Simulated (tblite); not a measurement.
## C2H7BrSi2: frequency calculation

System: C2H7BrSi2, SMILES Br[SiH]1C[SiH2]C1.
Method: GFN1-xTB, R-SCC (tblite 0.8.0).

The geometry was optimised with GFN1-xTB.

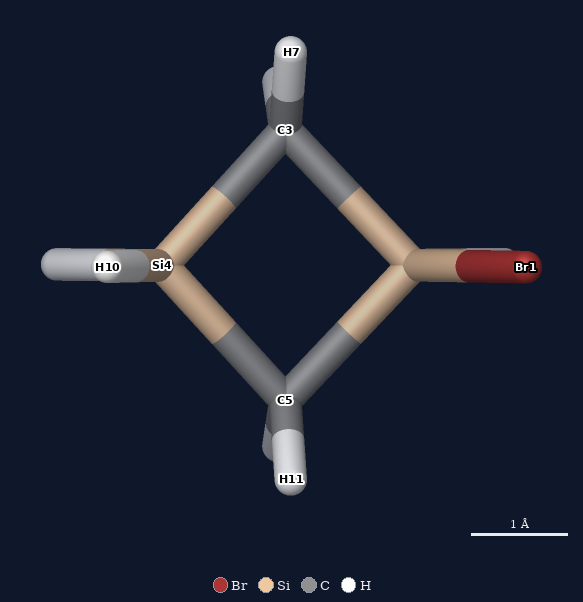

Figure 1. The input geometry (stick view, seen on its broad side; atoms are numbered from 1 in the order of the input).

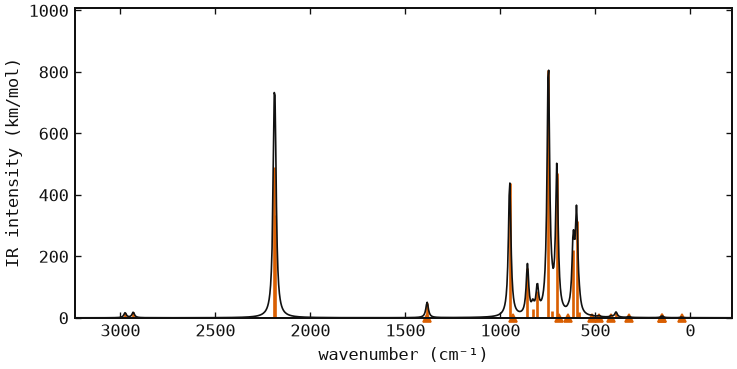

Figure 2. Harmonic infrared spectrum, unscaled: sticks (degenerate modes added up, dark ones marked on the axis) with a Lorentzian envelope of 16 cm⁻¹ full width, scaled to the tallest stick. 30 modes from 46 to 2975 cm⁻¹, none imaginary. The strongest line is at 748 cm⁻¹ (805 km/mol).

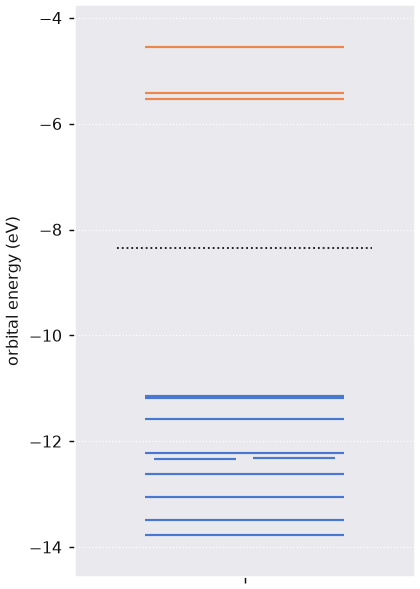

Figure 3. Orbital energies near the frontier; the dotted line parts filled from empty levels, and levels within 0.02 eV of each other stand side by side. Highest filled −11.15 eV, lowest empty −5.53 eV, 5.62 eV apart.

The input and output of the run follow.

## Input file (run.py)
```python
import json
import numpy as np
from tblite.interface import Calculator
from ase.data import atomic_masses

symbols = ["Br", "Si", "C", "Si", "C", "H", "H", "H", "H", "H", "H", "H"]
numbers = np.array([35, 14, 6, 14, 6, 1, 1, 1, 1, 1, 1, 1])
positions = np.array([  # bohr
    [-4.570422, 0.713230, 3.514416],
    [-1.745447, -1.300708, 1.085476],
    [1.730649, -0.533245, 1.974516],
    [1.776730, 1.441855, -1.085553],
    [-1.421698, 0.158775, -2.265313],
    [-2.378477, -3.966095, 1.120846],
    [2.115522, 0.392853, 3.783933],
    [2.986701, -2.185712, 1.930503],
    [3.894521, 0.897503, -2.748951],
    [1.736364, 4.148567, -0.613764],
    [-2.867242, 1.486878, -2.918332],
    [-1.257201, -1.253899, -3.777797],
])

calc = Calculator("GFN1-xTB", numbers, positions, charge=0, uhf=0)
calc.set("verbosity", 0)
calc.set("accuracy", 0.01)
sp = calc.singlepoint()
h = 0.002  # bohr
n = positions.size
H, D = np.zeros((n, n)), np.zeros((n, 3))
for a in range(n):
    g, d = [], []
    for sign in (1, -1):
        x = positions.ravel().copy()
        x[a] += sign * h
        calc.update(x.reshape(-1, 3))
        y = calc.singlepoint()
        g.append(y.get('gradient').ravel())
        d.append(y.get('dipole'))
    H[a], D[a] = (g[0] - g[1]) / (2 * h), (d[0] - d[1]) / (2 * h)
mass = np.repeat(atomic_masses[numbers], 3)
H = (H + H.T) / 2 / np.sqrt(np.outer(mass, mass))
# project out translations and rotations
com = positions - atomic_masses[numbers] @ positions / atomic_masses[numbers].sum()
T = [np.tile(v, len(numbers)) for v in np.eye(3)] + [np.cross(com, v).ravel() for v in np.eye(3)]
U, sv, _ = np.linalg.svd((np.array(T) * np.sqrt(mass)).T)
Q = U[:, (sv > 1e-3 * sv.max()).sum():]
w, V = np.linalg.eigh(Q.T @ H @ Q)
freq = np.sign(w) * np.sqrt(np.abs(w)) * 5140.487
inten = (((Q @ V).T / np.sqrt(mass)) @ D) ** 2
inten = inten.sum(axis=1) * 974.88
print(f"E = {sp.get('energy'):.8f} Eh, max gradient {np.abs(sp.get('gradient')).max():.2e} Eh/bohr")
print("mode   frequency/cm^-1   IR/(km/mol)")
for i, (v, s) in enumerate(zip(freq, inten), 1):
    print(f"{i:4d} {v:14.2f} {s:14.3f}")
zpe = freq[freq > 0].sum() / 2 / 219474.63
print(f"imaginary modes: {(freq < -10).sum()}, zero-point energy {zpe:.6f} Eh = {zpe * 627.5095:.4f} kcal/mol")
out = {k: np.asarray(sp.get(k)).tolist() for k in ("energy", "gradient", "charges", "dipole", "orbital-energies", "orbital-occupations")}
out.update(symbols=symbols, positions=(positions * 0.529177210903).tolist(), frequencies=freq.tolist(), intensities=inten.tolist(), zpe=zpe)
json.dump(out, open("results.json", "w"))
```

Run as:
```bash
python run.py
```

## What the program printed
```
E = -15.62789170 Eh, max gradient 2.81e-05 Eh/bohr
mode   frequency/cm^-1   IR/(km/mol)
   1          45.69          2.292
   2         147.79          4.220
   3         150.98          1.399
   4         323.34          2.919
   5         391.39         16.979
   6         416.22          3.730
   7         480.28          3.351
   8         518.06          1.779
   9         585.06         18.129
  10         598.96        314.395
  11         616.65        220.449
  12         642.17          3.754
  13         692.41          0.628
  14         702.65        469.845
  15         728.77         22.647
  16         747.62        805.454
  17         805.60         87.141
  18         829.17         28.307
  19         857.61        161.262
  20         932.57          0.541
  21         951.11        437.221
  22        1385.65         49.245
  23        1388.64          0.469
  24        2184.88        334.153
  25        2189.86         45.715
  26        2190.62        443.479
  27        2932.04          3.936
  28        2932.67         13.645
  29        2974.60          6.785
  30        2975.47          9.073
imaginary modes: 0, zero-point energy 0.075905 Eh = 47.6312 kcal/mol
```

## Results in brief

| quantity | value |
| --- | --- |
| outcome | converged |
| total energy | −15.627892 hartree |
| basis functions | 49 |
| largest force | 0.002 eV/Å |
| HOMO | −11.15 eV |
| LUMO | −5.53 eV |
| zero-point energy | 0.075905 hartree |
| dipole moment | 1.70 D |
| wavenumbers, lowest and highest | 46 and 2975 cm⁻¹ |
| hardware | 1 thread of AMD EPYC (Zen 3), 189 GiB of memory available, shared host |
| wall time | 2.4 s |
| peak memory | 0.068 GiB |

## Remarks

Settings chosen away from the usual ones: displacement.
